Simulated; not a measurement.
# Calculations on C₃H₇NO

Part 1: Relaxation

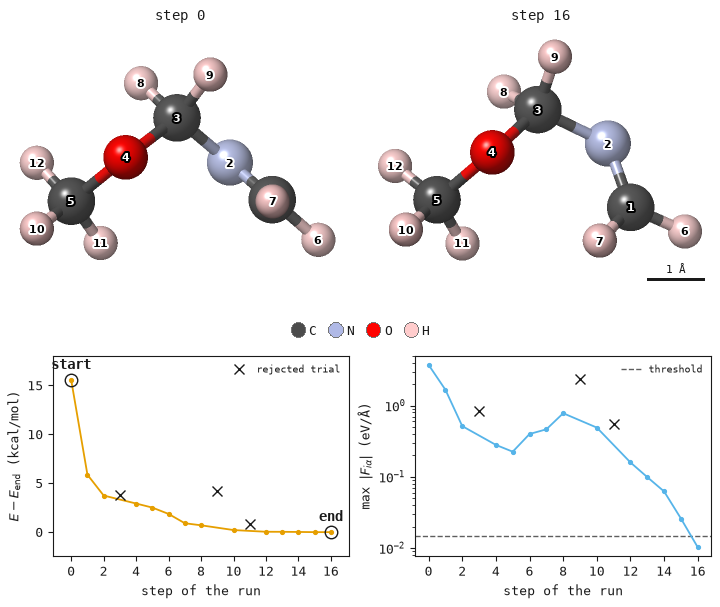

First and last geometry of a relaxation of C₃H₇NO, with the history of the run. Style: ball-and-stick. Shown face on.

The run was meant to prepare an end point of a later path (torsion) calculation, from a guessed geometry; whether the relaxed structure still is that end point isn't judged here.

Computed with an electronic-structure code, RKS revPBE/def2-SVP.

The input:
```yaml
crystal:
  periodic: [false, false, false]
  atoms:
    - { symbol: C, position_ang: [-1.0898, 1.3976, 0.7392] }
    - { symbol: "N", position_ang: [-1.2671, 0.1637, 0.6279] }
    - { symbol: C, position_ang: [-0.0285, -0.5321, 0.8362] }
    - { symbol: O, position_ang: [1.1553, -0.1877, -0.0279] }
    - { symbol: C, position_ang: [0.8488, -0.678, -1.3622] }
    - { symbol: H, position_ang: [-2.0174, 2.106, 0.5806] }
    - { symbol: H, position_ang: [-0.1577, 1.9533, 0.9573] }
    - { symbol: H, position_ang: [-0.1379, -1.5972, 0.792] }
    - { symbol: H, position_ang: [0.353, -0.3249, 1.9161] }
    - { symbol: H, position_ang: [1.7098, -0.3988, -1.9385] }
    - { symbol: H, position_ang: [-0.0555, -0.2045, -1.752] }
    - { symbol: H, position_ang: [0.7639, -1.7524, -1.3348] }
basis:
  gaussian: { orbitals: def2-SVP }
hamiltonian:
  xc: revpbe
relax:
  f_tol: 0.015
  max_steps: 40
```

Run as
```bash
dft run input.yaml --threads 2 --pin off --max-ram 3072MiB --backend cpu --events-out ev --progress --plain --runs-dir out
```

Q: Did the run converge, and what did it change?

A: It converged. H7 moves most after the best rigid fit: 0.96 Å. Largest moves by element: H 0.96 Å, N 0.54 Å, O 0.16 Å, C 0.15 Å. Near-neighbour distances that change, for instance: C3–O4 1.506 → 1.420 Å, C1–H6 1.178 → 1.109 Å, C3–H9 1.164 → 1.114 Å, C3–H8 1.072 → 1.117 Å. Among the angles between lasting bonds that change: C1–N2–C3 110.0° → 120.1°, C3–O4–C5 106.5° → 114.7°, N2–C3–H8 112.8° → 107.0°. Among other motions, groups turn about N2–C3 by about 50°, C3–O4 by about 20°. After 13 accepted moves (16 points after the start) the energy has fallen by 15.6 kcal/mol. Largest force component: 3.7 eV/Å at the start, 0.01 eV/Å at the end. The line search rejected the trial steps at points 3, 9, 11 of the run, counted from 0. Cost: 28 s on 2 threads of Arm Neoverse V2, with other jobs on the host, peak memory 0.14 GiB.

```json
{"step": "0", "E − E(0), kcal/mol": "0.00", "largest force component, eV/Å": "3.7247", "note": ""}
{"step": "1", "E − E(0), kcal/mol": "-9.68", "largest force component, eV/Å": "1.6646", "note": ""}
{"step": "2", "E − E(0), kcal/mol": "-11.81", "largest force component, eV/Å": "0.5146", "note": ""}
{"step": "3", "E − E(0), kcal/mol": "-11.71", "largest force component, eV/Å": "0.8376", "note": "rejected"}
{"step": "4", "E − E(0), kcal/mol": "-12.63", "largest force component, eV/Å": "0.2803", "note": ""}
{"step": "5", "E − E(0), kcal/mol": "-13.04", "largest force component, eV/Å": "0.2251", "note": ""}
{"step": "6", "E − E(0), kcal/mol": "-13.69", "largest force component, eV/Å": "0.3988", "note": ""}
{"step": "7", "E − E(0), kcal/mol": "-14.64", "largest force component, eV/Å": "0.4642", "note": ""}
{"step": "8", "E − E(0), kcal/mol": "-14.85", "largest force component, eV/Å": "0.7803", "note": ""}
{"step": "9", "E − E(0), kcal/mol": "-11.34", "largest force component, eV/Å": "2.3235", "note": "rejected"}
{"step": "10", "E − E(0), kcal/mol": "-15.34", "largest force component, eV/Å": "0.4903", "note": ""}
{"step": "11", "E − E(0), kcal/mol": "-14.76", "largest force component, eV/Å": "0.5497", "note": "rejected"}
{"step": "12", "E − E(0), kcal/mol": "-15.52", "largest force component, eV/Å": "0.1589", "note": ""}
{"step": "13", "E − E(0), kcal/mol": "-15.52", "largest force component, eV/Å": "0.0989", "note": ""}
{"step": "14", "E − E(0), kcal/mol": "-15.54", "largest force component, eV/Å": "0.0622", "note": ""}
{"step": "15", "E − E(0), kcal/mol": "-15.55", "largest force component, eV/Å": "0.0259", "note": ""}
{"step": "16", "E − E(0), kcal/mol": "-15.55", "largest force component, eV/Å": "0.0102", "note": ""}
```

Part 2: Relaxation

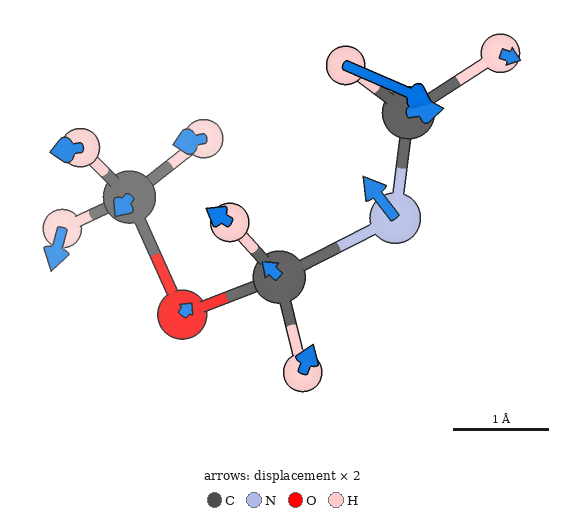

This is a relaxation of C₃H₇NO. The starting structure is drawn; blue arrows show the displacements, 2 times their true length. The two geometries are superimposed by the best rigid fit.

Style: ball-and-stick. Shown at a tilt.

The run was meant to prepare an end point of a later path (torsion) calculation, from a guessed geometry; whether the relaxed structure still is that end point isn't judged here.

Method: RKS revPBE/def2-SVP. Settings: no spin polarisation; force threshold 0.015 eV/Å; at most 40 steps.

**Describe the change and its energy.**

The energy falls by 58.6 kJ/mol in 13 accepted moves (15 points after the start). Largest force component: 4.1 eV/Å at the start, 0.0071 eV/Å at the end. The line search rejected the trial steps at points 9, 11 of the run, counted from 0. The largest move after the best rigid fit is that of an H atom, 0.63 Å. Largest moves by element: H 0.63 Å, N 0.29 Å, C 0.22 Å, O 0.09 Å. Some distances before and after: C–O 1.506 → 1.405 Å, C–H 1.178 → 1.109 Å, C–H 1.072 → 1.127 Å, C–H 1.073 → 1.108 Å. Among the angles between lasting bonds that change: C–N–C 110.0° → 118.4°, C–O–C 106.5° → 114.0°, N–C–O 119.0° → 112.8°. Among other motions, groups turn about C–N by about 25°.

Part 3: Path

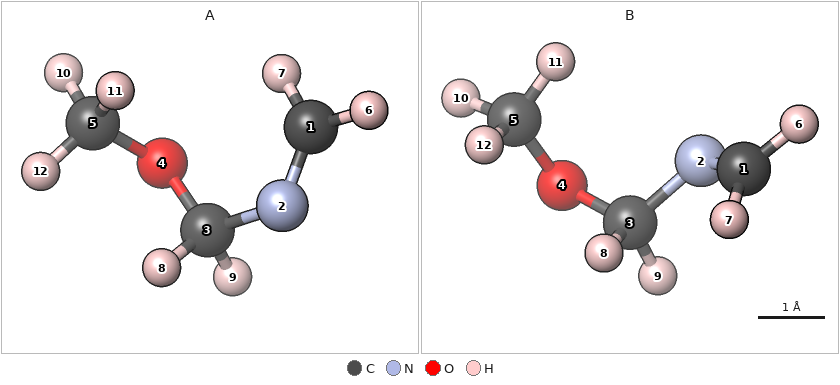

The two relaxed end points of a path for C3H7NO. A ball-and-stick model, seen from a free direction.

The calculation used an electronic-structure code, RKS revPBE/def2-SVP.

Input
```yaml
crystal:
  periodic: [false, false, false]
  atoms:
    - { symbol: C, position_ang: [-1.117028, 1.453451, 0.61602] }
    - { symbol: "N", position_ang: [-1.13796, 0.283223, 1.13047] }
    - { symbol: C, position_ang: [-0.003076, -0.608643, 0.958329] }
    - { symbol: O, position_ang: [1.05409, -0.200936, 0.101791] }
    - { symbol: C, position_ang: [0.894203, -0.578287, -1.26054] }
    - { symbol: H, position_ang: [-1.986156, 2.122483, 0.779726] }
    - { symbol: H, position_ang: [-0.268409, 1.855735, 0.015787] }
    - { symbol: H, position_ang: [-0.411094, -1.600115, 0.643371] }
    - { symbol: H, position_ang: [0.441082, -0.747418, 1.969987] }
    - { symbol: H, position_ang: [1.779295, -0.20101, -1.810351] }
    - { symbol: H, position_ang: [-0.020362, -0.145859, -1.729613] }
    - { symbol: H, position_ang: [0.852314, -1.687622, -1.381077] }
basis:
  gaussian: { orbitals: def2-SVP }
hamiltonian:
  xc: revpbe
neb:
  order_check: false
  images: 7
  f_tol: 0.05
  max_iterations: 60
  initial_path: idpp
  final_atoms:
    - { symbol: C, position_ang: [-1.44174553, 1.31097969, 0.78088373] }
    - { symbol: "N", position_ang: [-0.20068788, 1.03431855, 0.66780181] }
    - { symbol: C, position_ang: [0.21949025, -0.35674281, 0.83565057] }
    - { symbol: O, position_ang: [1.34466956, -0.68261546, 0.06061038] }
    - { symbol: C, position_ang: [1.10247379, -0.67599699, -1.33830487] }
    - { symbol: H, position_ang: [-1.77545081, 2.36527209, 0.69177948] }
    - { symbol: H, position_ang: [-2.24315354, 0.55100805, 0.97261546] }
    - { symbol: H, position_ang: [-0.62719976, -1.07492855, 0.64047607] }
    - { symbol: H, position_ang: [0.54067425, -0.47953047, 1.89377491] }
    - { symbol: H, position_ang: [2.04040887, -0.99693089, -1.83261733] }
    - { symbol: H, position_ang: [0.82933748, 0.33721055, -1.71338738] }
    - { symbol: H, position_ang: [0.28808232, -1.38704179, -1.62538282] }
```

Command:
```bash
dft run input.yaml --threads 2 --pin off --max-ram 3072MiB --backend cpu --events-out ev --progress --plain --runs-dir out
```

**Predict the minimum-energy path and its barrier.**

The energy climbs by 7.6 kcal/mol to image 4 and then falls by 6.0 kcal/mol, so the end point sits at +1.6 kcal/mol. The motion is a rotation about the N2–C3 bond by about 155°. No bond forms or breaks between the ends. Among the angles between lasting bonds that change up to the highest image: C3–O4–C5 114.7° → 118.0°, N2–C3–O4 118.4° → 116.4°. The band converged in 12 iterations. The largest component of the band force went from 1.7 to 0.042 eV/Å. The climbing image converged on the top of the path. Its vibrational analysis gives one imaginary mode (231i cm⁻¹), as a transition state must have.

Energies of the converged images:

| image | path (Å) | E (kcal/mol) |
| --- | --- | --- |
| 0 | 0.00 | 0.0 |
| 1 | 0.62 | 0.3 |
| 2 | 1.24 | 1.9 |
| 3 | 1.85 | 5.5 |
| 4 | 2.47 | 7.6 |
| 5 | 3.10 | 5.6 |
| 6 | 3.73 | 3.1 |
| 7 | 4.36 | 1.9 |
| 8 | 4.99 | 1.6 |

The geometry at the top of the path:

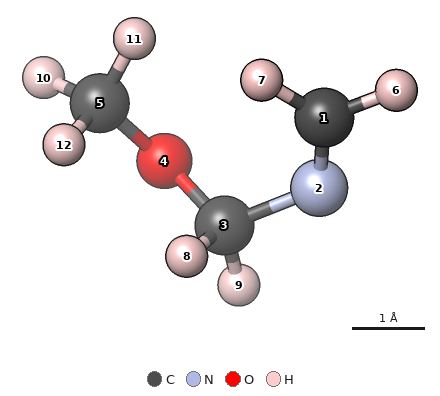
